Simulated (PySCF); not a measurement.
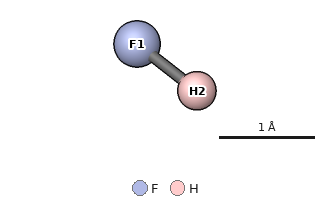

**Figure 1.** The structure (ball-and-stick view, seen at an oblique angle; atoms are numbered from 1 in the order of the input).

## What a change does: NMR shielding calculation on HF

System: HF (hydrofluoric acid), SMILES F.
Method of the first run: GIAO PBE0/6-31G* NMR shielding, non-relativistic, gas phase (PySCF 2.14.0).

The geometry comes from this level: PBE0-D3(BJ)/def2-SVP. Text and figures count atoms from 1; the logs count them from 0 in places.

**The input, the first run**
```
{"job": {"kind": "nmr", "xc": "PBE0", "basis": "6-31G*", "pop": true}, "charge": 0, "multiplicity": 1}
F     -0.413619    -0.191150     0.039208
H      0.431104     0.162330    -0.051338
```

The first line tells a small driver script what to run in PySCF; the rest is the geometry in Å.

Launched with:
```bash
OMP_NUM_THREADS=1 python <driver script> task.json out
```

Hardware: 1 CPU thread, shared host.

**Output (the first run)**
```
coarse grid: 1712 points
cycle   1  E = -100.2705707902  dE = -2.686e-02  |g| = 5.422e-01  |ddm| = 8.554e-01
cycle   2  E = -100.2572039996  dE =  1.337e-02  |g| = 6.421e-01  |ddm| = 6.257e-01
cycle   3  E = -100.3190143790  dE = -6.181e-02  |g| = 1.334e-02  |ddm| = 3.361e-01
cycle   4  E = -100.3190463810  dE = -3.200e-05  |g| = 2.102e-03  |ddm| = 7.325e-03
cycle   5  E = -100.3190471178  dE = -7.368e-07  |g| = 1.042e-04  |ddm| = 1.092e-03
final grid: 16976 points
cycle   6  E = -100.3231973180  dE = -6.678e-06  |g| = 1.636e-03  |ddm| = 4.534e-03
cycle   7  E = -100.3231972236  dE =  9.440e-08  |g| = 1.843e-03  |ddm| = 1.827e-03
cycle   8  E = -100.3231977306  dE = -5.070e-07  |g| = 4.069e-05  |ddm| = 9.460e-04
cycle   9  E = -100.3231977308  dE = -2.828e-10  |g| = 8.030e-06  |ddm| = 2.584e-05
converged SCF energy = -100.3231977308

GIAO shielding tensors (ppm)
atom      isotropic    diamagn.    paramagn.     s11        s22        s33       span
  0 F      410.890     468.842     -57.953    375.018    375.019    482.631    107.613
  1 H       30.324      26.485       3.839     23.534     23.534     43.905     20.371
```

For the second run the input was changed thus:
```diff
-"basis": "6-31G*"
+"basis": "def2-TZVP"
```

What does this change do to the results?

The total energy of the second run is 43.1 kcal/mol lower, which measures the change of settings and not a stability. The HOMO goes from −10.69 to −11.64 eV. The LUMO goes from 2.42 to 0.83 eV. The dipole moment goes from 1.87 to 1.93 D. Of all shieldings, the largest change is that of F1, by +1.5 ppm. The SCF takes 10 iterations against 9. The basis functions go from 16 to 37.

**Output (the second run)**
```
coarse grid: 1712 points
cycle   1  E = -100.3516675705  dE = -3.691e-02  |g| = 4.922e-01  |ddm| = 6.727e-01
cycle   2  E = -100.3241533742  dE =  2.751e-02  |g| = 6.902e-01  |ddm| = 5.288e-01
cycle   3  E = -100.3905250354  dE = -6.637e-02  |g| = 2.197e-02  |ddm| = 2.847e-01
cycle   4  E = -100.3905928508  dE = -6.782e-05  |g| = 4.199e-03  |ddm| = 1.000e-02
cycle   5  E = -100.3905948838  dE = -2.033e-06  |g| = 2.289e-04  |ddm| = 1.450e-03
final grid: 16976 points
cycle   6  E = -100.3918711728  dE = -1.834e-05  |g| = 3.939e-03  |ddm| = 5.658e-03
cycle   7  E = -100.3918696845  dE =  1.488e-06  |g| = 5.168e-03  |ddm| = 3.492e-03
cycle   8  E = -100.3918732263  dE = -3.542e-06  |g| = 9.255e-05  |ddm| = 1.986e-03
cycle   9  E = -100.3918732273  dE = -1.028e-09  |g| = 1.637e-05  |ddm| = 4.326e-05
cycle  10  E = -100.3918732274  dE = -3.716e-11  |g| = 2.658e-06  |ddm| = 8.278e-06
converged SCF energy = -100.3918732274

GIAO shielding tensors (ppm)
atom      isotropic    diamagn.    paramagn.     s11        s22        s33       span
  0 F      412.363     466.510     -54.147    377.717    377.717    481.655    103.938
  1 H       29.912      27.972       1.940     22.855     22.855     44.028     21.174
```

**The two runs side by side**

| quantity | the first run | the second run |
| --- | --- | --- |
| outcome | converged | converged |
| total energy (hartree) | −100.323198 | −100.391873 |
| HOMO (eV) | −10.69 | −11.64 |
| LUMO (eV) | 2.42 | 0.83 |
| dipole moment (D) | 1.87 | 1.93 |
| shielding of F1 (ppm) | 410.9 | 412.4 |
| shielding of H2 (ppm) | 30.3 | 29.9 |
| SCF iterations | 9 | 10 |
| basis functions | 16 | 37 |

Wall-clock times with 2 atoms in the input: PBE0/6-31G* NMR shielding, 0.48 s; PBE0/def2-TZVP NMR shielding, 0.83 s. They ran on one thread of Intel Xeon Platinum 8375C. The times give a sense of scale, and aren't a controlled comparison. The machines were shared, so the times are rough.
